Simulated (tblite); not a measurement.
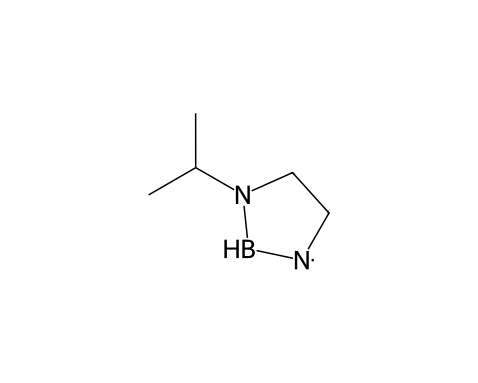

The picture comes from a calculation with tblite.

A structural formula. State: neutral, doublet.

Question: Give its SMILES.

Answer: CC(C)N1B[N]CC1

Question: Give the formula, hydrogens included.

Answer: C5H12BN2.

Run time: the GFN2-xTB harmonic vibrations run behind this (20 atoms in its input) took 0.73 s of wall time on one thread of Arm Neoverse V1, with a peak memory of 0.18 GiB. The host was shared with other jobs, which can slow a run.
